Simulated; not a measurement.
**Single-point calculation of MgTl$_{2}$**

MgTl$_{2}$ (6 atoms in the cell), computed with DFT, PBE, plane waves, PAW, no spin polarisation.

The structure was made by swapping elements on the sites of another compound; it need not be a known phase.

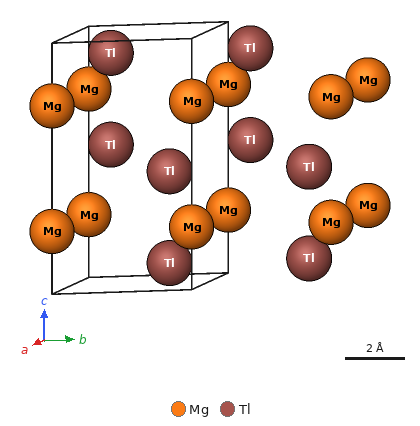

Figure 1. The structure (spheres-only view of the cell of the calculation, repeated 1 × 2 × 1, seen slightly off an axis).

## Input
```yaml
crystal:
  lattice:
    - [4.9371223238, 0.0, 0.0]
    - [-2.4685611619, 4.275673354, 0.0]
    - [0.0, 0.0, 8.6353623264]
  atoms:
    - { symbol: Mg, position: [0.0, 0.0, 0.25] }
    - { symbol: Mg, position: [0.0, 0.0, 0.75] }
    - { symbol: Tl, position: [0.3333333333, 0.6666666667, 0.4326583506] }
    - { symbol: Tl, position: [0.6666666667, 0.3333333333, 0.9326583506] }
    - { symbol: Tl, position: [0.3333333333, 0.6666666667, 0.0673416494] }
    - { symbol: Tl, position: [0.6666666667, 0.3333333333, 0.5673416494] }
basis:
  ecutwfc: "600 eV"
kpoints:
  mp_grid: { grid: [4, 4, 2] }
hamiltonian:
  xc: pbe
scf:
  occupations: { method: gaussian, width: 0.1 }
output:
  forces: true
  eigenvalues: true
  stress: true
```

Hardware: 1 thread of Arm Neoverse V2, 24 GiB of memory available, shared host.

Launched with:
```bash
dft run input.yaml --threads 1 --pin off --max-ram 2560MiB --backend cpu --events-out ev --progress --plain --runs-dir out
```

## What the program printed
```
Engine: dft, aarch64-unknown-linux-gnu
Pseudopotentials: kind: paw
Pseudopotential: Mg, paw, valence charge 10, recommended cutoff 420 eV (normal), Mg.paw
Pseudopotential: Tl, paw, valence charge 13, recommended cutoff 420 eV (normal), Tl.paw
Functional definition: PBE
  parameter kappa = 0.804
  parameter beta = 0.06672455060314922
  exchange = pbe_x(kappa = kappa, mu = beta*pi^2/3)
  correlation = pbe_c(beta = beta)
Crystal: 6 atoms, lattice volume = 182.288 Å³
Basis set: ecut = 600 eV, 6047 PW (Γ), exchange–correlation on 80×80×144 points (8 copies of the dense FFT grid, shifted against one another)
Bands: 44, of which v1, the nominal top of the filled ones, is band 36 counted from 1 (35 counted from 0)
Symmetry: 24 space group operations
Space group: P63/mmc (ITA 194), of the structure as read, at distance tolerance 5.7e-5 Å
k-points: 8 of 32
Non-local potential: Mg, projectors of the file, l = 0: 3, l = 1: 2, l = 2: 1
Non-local potential: Tl, projectors of the file, l = 0: 2, l = 1: 2, l = 2: 2, l = 3: 1
PAW form: soft (Blöchl's): semilocal exchange-correlation on the pseudo side does not see the compensation charge
PAW one-centre angular grid: Mg, 110 points (default); XC on 64 Gauss nodes
PAW one-centre angular grid: Tl, 590 points (default); XC on 64 Gauss nodes
Initial density: superposition of atomic densities (neutral atoms: chi_scale 0, normalization atom), corrected by the library's trained network
Initial wavefunctions: pseudopotential atomic-orbital guess
Functional: x = pbe(κ = 0.804, μ = 0.2195149727645171), c = pbe(β = 0.06672455060314922)
SCF iter   1: F=—  HF=-49623.178893 eV  |F-HF|=—  |Δ(HF+E_count)|=         —  Δρ=1.96e-3  dr2=2.08e-2  ethr=1.77e-3  ⟨swp⟩=7.1  Hψ=1546  notcnv=0
preconditioner: auto → Resta (q_TF=auto, 2.337 Å⁻¹)  ε∞=4.0  [insulator: Δε(μ)=0.278 eV  Ē_g=11.878 eV  σ=0.100 eV  W_gap=0.71  n_scr=36 (ndim 8)  ℏωp=20.6 eV  f_vac=0.008  D(μ)=1.37/eV (n_scr^D=2)  ε∞_Penn≈4.0]
SCF iter   2: F=—  HF=-49623.173762 eV  |F-HF|=—  |Δ(HF+E_count)|=   5.13e-3  Δρ=1.22e-3  dr2=7.38e-3  ethr=2.89e-5  ⟨swp⟩=1.6  Hψ=490  notcnv=0
SCF iter   3: F=—  HF=-49623.171540 eV  |F-HF|=—  |Δ(HF+E_count)|=   2.22e-3  Δρ=1.94e-4  dr2=9.80e-5  ethr=1.02e-5  ⟨swp⟩=2.0  Hψ=389  notcnv=0
automatic band count: iteration 3 solves 43 bands in place of 44: the levels show a gap, and the empty bands left out lie too high to hold charge; the band table lists the bands solved (type scf.n_extra_bands for more)
SCF iter   4: F=—  HF=-49623.171602 eV  |F-HF|=—  |Δ(HF+E_count)|=   6.21e-5  Δρ=8.03e-5  dr2=2.23e-5  ethr=1.36e-7  ⟨swp⟩=2.0  Hψ=615  notcnv=0
SCF iter   5: F=—  HF=-49623.171603 eV  |F-HF|=—  |Δ(HF+E_count)|=   1.31e-6  Δρ=1.91e-5  dr2=1.16e-6  ethr=3.10e-8  ⟨swp⟩=2.0  Hψ=393  notcnv=0
SCF iter   6: F=-49623.171603 eV  HF=-49623.171603 eV  |F-HF|=2.58e-8  |Δ(HF+E_count)|=   1.63e-7  Δρ=5.87e-6  dr2=9.11e-8  ethr=1.39e-10  ⟨swp⟩=6.8  Hψ=1732  notcnv=0
SCF 1 converged in 6 iterations: F = -49623.171603 eV  dr2 = 9.11e-8
  greatest PAW one-centre occupation: 1.000 electrons in one spin orbital (limit 2), on the Mg atom at site 1 (counted from 0), in its partial waves of l = 0
```

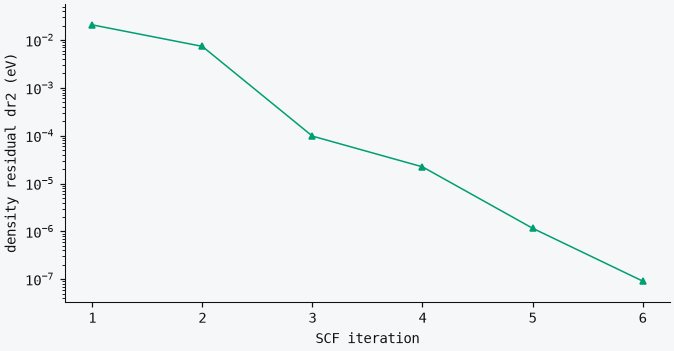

Figure 2. Convergence of the self-consistent field: density residual dr2 against the SCF iteration. The residual falls at every step.

```
SCF converged after 6 iterations
Free energy (F): -49623.171603 eV
Harris-Foulkes:  -49623.171603 eV  (|F-HF|=2.58e-8)
Internal energy: -49623.164853 eV  (E = F + TS)
E sigma→0 (E₀):  -49623.168228 eV
Entropy (-TS):   -0.006750 eV (-1.125 meV/atom)
Fermi energy:    7.666843 eV
--- Per-component energies (eV) ---
  E_band       = -804.345691
  E_kinetic    = 1484.906243
  E_local      = -7399.368890  (includes V_loc(G=0)·N_el)
  E_nonlocal   = 1459.794687
  E_hartree    = 2723.055446
  E_xc         = -976.579807
  E_vxc        = -638.410155  (∫ρ·V_xc dr)
  E_paw        = -41247.285949  (= ΣΔE_a)
  E_vpaw       = -1157.392490  (= ΣTr[D̂ρ^β])
  E_aug_tail   = 0.000032  (compensation charges beyond the density's cutoff)
  E_ewald      = -5667.686616
  E_smearing   = -0.006750  (= −TS)
  E_closure    = 0.000000  (closes the sum)
  Σ components = -49623.171603   (vs F -49623.171603, Δ=0.00e0)
--- Forces (eV/Å), atoms counted from 1 ---
  atom   1  Mg    -0.00000000    -0.00000000     0.00000000
  atom   2  Mg    -0.00000000     0.00000000     0.00000000
  atom   3  Tl     0.00000000    -0.00000000    -0.06712130
  atom   4  Tl    -0.00000000     0.00000000    -0.06712130
  atom   5  Tl     0.00000000    -0.00000000     0.06712130
  atom   6  Tl     0.00000000     0.00000000     0.06712130
  max |Σ_I F_I| component: 1.85e-17 eV/Å
--- Stress (GPa, compression-positive) ---
        1.003690       0.000000       0.000000
        0.000000       1.003690       0.000000
        0.000000       0.000000      -1.856291
  P = ⅓ Tr σ = 0.0504 GPa (0.504 kbar)
--- Band table (eV; the first three rows and the last of 8) ---
  k-point 0: bands = ["-69.0569", "-69.0569", "-35.8272", "-35.8270", "-35.8076", "-35.8076", "-35.8076", "-35.8076", "-4.3685", "-4.3685", "-4.2667", "-4.2667", "-4.2300", "-4.1948", "-4.1948", "-4.1625", "-4.0845", "-4.0845", "-3.7690", "-3.7658", "-3.7256", "-3.7256", "-3.7025", "-3.7025", "-3.6057", "-3.6057", "-3.5523", "-3.5523", "-1.6104", "-0.1261", "1.6572", "5.6342", "7.4198", "7.8007", "7.9434", "7.9434", "9.2883", "9.2945", "9.2945", "9.5209", "9.5209", "10.1806", "11.0138"]
  k-point 1: bands = ["-69.0569", "-69.0569", "-35.8271", "-35.8271", "-35.8076", "-35.8076", "-35.8076", "-35.8076", "-4.3263", "-4.3263", "-4.3263", "-4.3263", "-4.1949", "-4.1949", "-4.1364", "-4.1364", "-4.1364", "-4.1364", "-3.7692", "-3.7692", "-3.7008", "-3.7008", "-3.7008", "-3.7008", "-3.5869", "-3.5869", "-3.5869", "-3.5869", "-1.0930", "-1.0930", "3.5151", "3.5151", "7.7050", "7.7050", "8.4169", "8.4169", "8.4169", "8.4169", "10.0046", "10.0046", "10.2778", "10.2778", "10.2778"]
  k-point 2: bands = ["-69.0569", "-69.0569", "-35.8272", "-35.8270", "-35.8076", "-35.8076", "-35.8076", "-35.8076", "-4.3833", "-4.3716", "-4.2836", "-4.2580", "-4.2545", "-4.1775", "-4.1268", "-4.0708", "-4.0385", "-3.9916", "-3.8899", "-3.8512", "-3.8275", "-3.7577", "-3.7050", "-3.6813", "-3.6372", "-3.5977", "-3.5282", "-3.5077", "-1.0901", "0.3694", "1.7276", "4.4378", "4.9106", "6.8061", "6.8445", "7.8749", "8.1467", "8.4516", "9.4759", "9.7994", "9.9259", "10.3532", "11.9176"]
  k-point 7: bands = ["-69.0569", "-69.0569", "-35.8271", "-35.8271", "-35.8076", "-35.8076", "-35.8076", "-35.8076", "-4.3626", "-4.3626", "-4.2768", "-4.2768", "-4.2055", "-4.2055", "-4.0461", "-4.0461", "-4.0088", "-4.0088", "-3.8996", "-3.8996", "-3.7856", "-3.7856", "-3.7619", "-3.7619", "-3.5931", "-3.5931", "-3.5382", "-3.5382", "0.2689", "0.2689", "2.2791", "2.2791", "4.8732", "4.8732", "6.5443", "6.5443", "8.2973", "8.2973", "9.2970", "9.2970", "11.1247", "11.1247", "11.5087"]
```

## Summary

```tsv
quantity	value
outcome	converged
space group (tolerance 0.01 Å)	P6₃/mmc (194)
electrons treated	72
free energy	−49623.1716 eV
Fermi energy	7.667 eV
gap on the k-point mesh	none (metallic)
pressure	0.05 GPa
largest force (length of the vector)	0.067 eV/Å
wall time	5.1 s
peak memory	0.46 GiB
```

## Remarks

Settings chosen away from the usual ones: kpoints.mp_grid.grid set to [4, 4, 2] (from [12, 12, 6]); basis.ecutwfc set to 600 eV (from 420). These settings are looser than, or depart from, a standard set-up, so the numbers are not reference values for this system. Spin–orbit coupling is left out, which matters for Tl.
